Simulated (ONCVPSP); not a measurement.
Pseudopotential generation for P

Phosphorus (P, Z = 15), core [Ne], reference valence 3s2 3p3, valence charge 5. Computed at this level: ONCV potential, PBE, scalar-relativistic, made with ONCVPSP 4.0.1.

**Input**
```
# ATOM AND REFERENCE CONFIGURATION
# atsym  z   nc   nv     iexc    psfile
  P 15.00    3    2        4      upf
#
#   n    l    f
    1    0    2.00
    2    0    2.00
    2    1    6.00
    3    0    2.00
    3    1    3.00
#
# PSEUDOPOTENTIAL AND OPTIMIZATION
# lmax
    1
#
#   l,   rc,      ep,       ncon, nbas, qcut
    0    1.50    0.00    3    8    4.90
    1    1.25    0.00    4    7    7.90
#
# LOCAL POTENTIAL
# lloc, lpopt,  rc(5),   dvloc0
    4    5    1.20    2.00
#
# VANDERBILT-KLEINMAN-BYLANDER PROJECTORs
# l, nproj, debl
    0    2    2.80
    1    3    3.00
#
# MODEL CORE CHARGE
# icmod, fcfact, rcfact
    3    4.75    1.20
#
# LOG DERIVATIVE ANALYSIS
# epsh1, epsh2, depsh
   -2.00    5.00    0.02
#
# OUTPUT GRID
# rlmax, drl
    6.00    0.01
#
# TEST CONFIGURATIONS
# ncnf
    4
# nvcnf
#   n    l    f
    2
    3    0    2.00
    3    1    2.00
#
    2
    3    0    2.00
    3    1    1.00
#
    2
    3    0    2.00
    3    1    0.00
#
    2
    3    0    1.00
    3    1    0.00
#
```

Hardware: 1 CPU thread, shared host.

Launched with:
```bash
oncvpsp.x < P.dat > P.out
```

**Log (extracts)**
```
ONCVPSP  (Optimized Norm-Conservinng Vanderbilt PSeudopotential)
scalar-relativistic version 4.0.1

#   n    l    f        energy (Ha)
    1    0    2.00    -7.6591891E+01
    2    0    2.00    -6.3940627E+00
    2    1    6.00    -4.5750485E+00
    3    0    2.00    -5.1336413E-01
    3    1    3.00    -2.0237180E-01

Reference configufation results
  iterations    26
  all-electron total energy (Ha)   -3.41902143D+02

Begin loop to  construct optimized pseudo wave functions
and semi-local pseudopoentials for all angular momenta

   Wellstate for l =  0  n =  5
     eigenvalue =   2.2866
     asymptotic potential =   2.7866
     half-point radius =  3.4861

Calculating optimized projector #   1

 for l=   0

    Fraction of norm inside rc  0.322490
    Optimizing pswf for qcut=   4.89 a_B^-1,  ecut=  11.95 Ha
    Residual kinetic energy error=  1.82D-04 Ha

    Energy error per electron        Cutoff
         Ha          eV             Ha
         0.01000     0.27211        6.89
         0.00100     0.02721        9.92
         0.00010     0.00272       15.01
         0.00001     0.00027       74.36

Calculating optimized projector #   2

 for l=   0

    Fraction of norm inside rc  0.097677
    Optimizing pswf for qcut=   4.89 a_B^-1,  ecut=  11.95 Ha
    Residual kinetic energy error=  7.98D-04 Ha

    Energy error per electron        Cutoff
         Ha          eV             Ha
         0.01000     0.27211        8.82
         0.00100     0.02721       11.71
         0.00010     0.00272       24.48
         0.00001     0.00027      107.29

   Wellstate for l =  1  n =  5
     eigenvalue =   2.7976
     asymptotic potential =   3.2976
     half-point radius =  3.2967

   Wellstate for l =  1  n =  6
     eigenvalue =   5.7976
     asymptotic potential =   6.2976
     half-point radius =  3.0182

Calculating optimized projector #   1

 for l=   1

    Fraction of norm inside rc  0.101087
    Optimizing pswf for qcut=   7.89 a_B^-1,  ecut=  31.13 Ha
    Residual kinetic energy error=  5.84D-04 Ha

    Energy error per electron        Cutoff
         Ha          eV             Ha
         0.01000     0.27211       15.05
         0.00100     0.02721       28.51
         0.00010     0.00272       82.56
         0.00001     0.00027      102.54

Calculating optimized projector #   2

 for l=   1

    Fraction of norm inside rc  0.092709
    Optimizing pswf for qcut=   7.89 a_B^-1,  ecut=  31.13 Ha
    Residual kinetic energy error=  1.49D-02 Ha

    Energy error per electron        Cutoff
         Ha          eV             Ha
         0.01000     0.27211       34.31
         0.00100     0.02721      112.96
         0.00010     0.00272      134.35
         0.00001     0.00027      181.16

Calculating optimized projector #   3

 for l=   1

    Fraction of norm inside rc  0.065907
    Optimizing pswf for qcut=   7.89 a_B^-1,  ecut=  31.13 Ha
    Residual kinetic energy error=  6.14D-02 Ha

    Energy error per electron        Cutoff
         Ha          eV             Ha
         0.01000     0.27211       41.29
         0.00100     0.02721      141.63
         0.00010     0.00272      176.84
         0.00001     0.00027      234.12

Construct Vanderbilt / Kleinmman-Bylander projectors

B matrix Hermiticity error, ll=   0
   1   2   -1.4594E-04

  Orthonormal projector coefficients  6.2996E+00  6.5157E-01

B matrix Hermiticity error, ll=   1
   1   2   -1.1016E-04
   1   3    2.1905E-04
   2   3    1.3505E-04

  Orthonormal projector coefficients -4.2351E+01 -1.6829E+01  1.8386E+00

Model core correction analysis
  based on d2Exc/dn_idn_j

d2excae - all-electron derivatives

   -3.600912D-02   -2.855045D-02
   -2.855124D-02   -2.687748D-02

d2excps - pseudofunction derivatives with no core correction

   -3.854544D-02   -2.978249D-02
   -2.978462D-02   -2.764321D-02

rms 2nd derivative error    1.585748E-03

rmatch, rhocmatch    1.0471    1.1521

Teter function model core charge with specified parameters

d2excps - pseudofunction derivatives with core correction

   -3.709635D-02   -2.891144D-02
   -2.891354D-02   -2.693056D-02

rms 2nd derivative error    6.013458E-04

Pseudoatom total energy   -6.423470

Diagnostic tests using Vanderbilt-Kleinman-Bylander pseudopotentials
  1 or more projectors used as specified by nproj input data

   l    rcore       rmatch      e in        delta e   norm test  slope test

   0   1.5082044   1.5539967  -0.5133641   0.0000179   1.0000352   0.9985597
   0   1.5082044   1.5539967   2.2866359   0.0000625   1.0002766   1.0002766

   1   1.2529184   1.2909597  -0.2023718   0.0000071   1.0000378   1.0000313
run_diag: lschvkbbe ERROR   2   2   1  60  2.79762821E+00  2.46786539E+00
   1   1.2529184   1.2909597   2.7976282  -0.3297628   0.3481458   0.4592412
run_diag: lschvkbbe ERROR   3   3   1  60  5.79762821E+00  5.16786539E+00
   1   1.2529184   1.2909597   5.7976282  -0.6297628   1.0261154   1.0699618

 Testing for bound ghosts
   n   l    E NL Schr. Eq   E Basis Diag.   E Cutoff

   1   0       -0.513346       -0.503847    114.48

       1                       -4.625124    190.79  WARNING - GHOST(-)
   2   1       -0.202365       -0.110688    190.79

 Testing for highly-localized positive-energy ghosts
       l    <radius>/rc     E Basis Diag.   E Cutoff

       0        0.938614        6.208402    114.48  WARNING - GHOST(+)

       1        0.996122       80.394402    190.79  WARNING - GHOST(+)

Test configuration 0

   n   l     f        eae           eps        diff
   1   0  2.0000  -76.59189075
   2   0  2.0000   -6.39406272
   2   1  6.0000   -4.57504848
   3   0  2.0000   -0.51336413   -0.51334626    1.79D-05
   3   1  3.0000   -0.20237180   -0.20236472    7.08D-06

    Total energies and differences
      AE_ref= -3.41902143D+02  AE_tst= -3.41902143D+02  dif=  0.00D+00
      PS_ref= -6.42347020D+00  PS_tst= -6.42347020D+00  dif=  1.78D-14
      PSP excitation error= -1.78D-14

Test configuration 1

   n   l     f        eae           eps        diff
   1   0  2.0000  -76.99054902
   2   0  2.0000   -6.78485345
   2   1  6.0000   -4.96658816
   3   0  2.0000   -0.85579034   -0.85580004   -9.70D-06
   3   1  2.0000   -0.52239719   -0.52238853    8.66D-06

    Total energies and differences
      AE_ref= -3.41902143D+02  AE_tst= -3.41544589D+02  dif=  3.58D-01
      PS_ref= -6.42347020D+00  PS_tst= -6.06589964D+00  dif=  3.58D-01
      PSP excitation error= -1.69D-05

Test configuration 2

   n   l     f        eae           eps        diff
   1   0  2.0000  -77.48150135
   2   0  2.0000   -7.25895834
   2   1  6.0000   -5.44219278
   3   0  2.0000   -1.24787342   -1.24767962    1.94D-04
   3   1  1.0000   -0.89209700   -0.89188843    2.09D-04

    Total energies and differences
      AE_ref= -3.41902143D+02  AE_tst= -3.40840950D+02  dif=  1.06D+00
      PS_ref= -6.42347020D+00  PS_tst= -5.36229617D+00  dif=  1.06D+00
      PSP excitation error=  1.91D-05

Test configuration 3

   n   l     f        eae           eps        diff
   1   0  2.0000  -78.05541584
   2   0  2.0000   -7.80532563
   2   1  6.0000   -5.99094681
   3   0  2.0000   -1.67625132   -1.67473420    1.52D-03

    Total energies and differences
      AE_ref= -3.41902143D+02  AE_tst= -3.39748055D+02  dif=  2.15D+00
      PS_ref= -6.42347020D+00  PS_tst= -4.27000549D+00  dif=  2.15D+00
      PSP excitation error=  6.23D-04

Test configuration 4

   n   l     f        eae           eps        diff
   1   0  2.0000  -78.74429114
   2   0  2.0000   -8.45633806
   2   1  6.0000   -6.64442779
   3   0  1.0000   -2.14852655   -2.13778383    1.07D-02

    Total energies and differences
      AE_ref= -3.41902143D+02  AE_tst= -3.37836883D+02  dif=  4.07D+00
      PS_ref= -6.42347020D+00  PS_tst= -2.36357456D+00  dif=  4.06D+00
      PSP excitation error=  5.36D-03
```

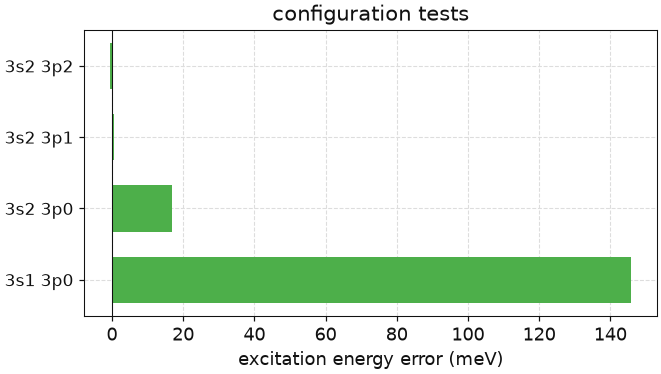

Fig. 1: Errors, all-electron minus pseudo, of the energies of valence configurations relative to the unpolarised reference 3s2 3p3.

- Worst configuration: 3s1 3p0 (charge +4): the error is +146 meV on an all-electron energy of +110.62 eV relative to the reference, or 0.13 %.
- Configurations within 10 meV and within 50 meV: 2 and 3 of 4.
- Errors in meV: 3s2 3p2: -0.5; 3s2 3p1: +0.5; 3s2 3p0: +17; 3s1 3p0: +146. The potential isn't sound: its ghost test gives GHOST(-) flagged for p at -125.9 eV; GHOST(+) flagged for s at 168.9 eV (flags above 300 eV left out).

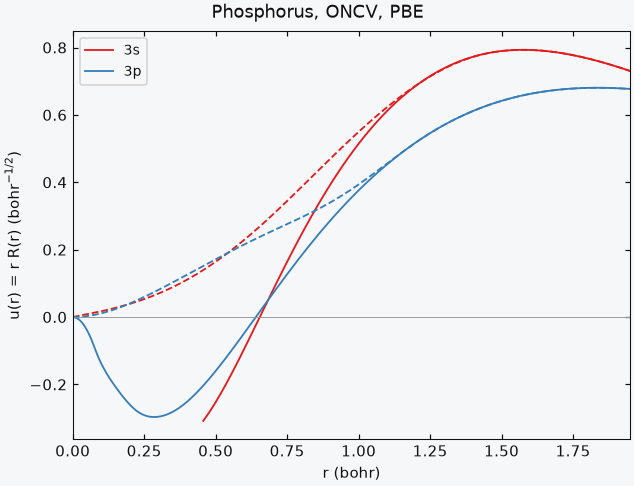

Fig. 2: Pseudo-waves (dashed) against the all-electron radial functions (solid). The innermost oscillations of some all-electron curves aren't drawn. Reference configuration 3s2 3p3.

- Matching radii: 3s at 1.50 bohr; 3p at 1.25 bohr. The curves merge smoothly, so the plot gives these only roughly.
- Nodes of the pseudo-waves: 3s has no node; 3p has no node.

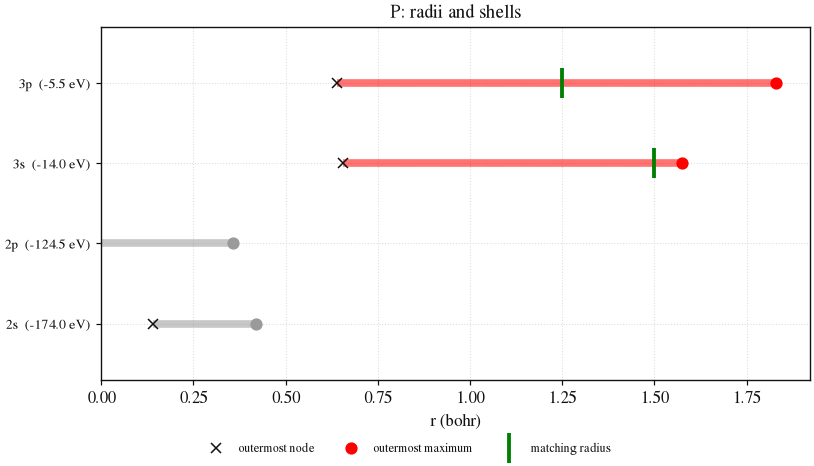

Fig. 3: Outer shells of the all-electron reference atom: each bar runs from the outermost node (or the nucleus) to the outermost maximum of u(r); the tick is the radius chosen for the pseudo-wave. Shells without a tick have no pseudo-wave of their own. Levels, nodes and maxima are from ld1.x, scalar-relativistic.

- Radii against the shells: 3s: 1.50 bohr, between node and maximum; 3p: 1.25 bohr, between node and maximum.

**Results in brief**

- outcome: generated, with a ghost state
- cutoffs needed: 29 Ha and 83 Ha (the cutoffs at which the residual kinetic energy of the hardest occupied pseudo-wave falls to 1 and 0.1 mHa per electron)
- ghost test: GHOST(-) flagged for p at -125.9 eV; GHOST(+) flagged for s at 168.9 eV (flags above 300 eV left out)
- largest excitation error: +146 meV (all-electron minus pseudo) for 3s1 3p0, out of 4 test configurations
- rms error of d²Exc/dni dnj: 1.59 mHa without and 0.60 mHa with the model core
- range over which the phases arctan(r R′/R) at the test radius agree within 0.05 rad (a looser test near the poles than one of phase shifts): s: over the whole range computed; p: over the whole range computed; d: not judged, local potential alone; f: not judged, local potential alone
- wall time: 2.2 s

**Remarks**

The potential has a bound ghost state, so it can't be used as it stands.
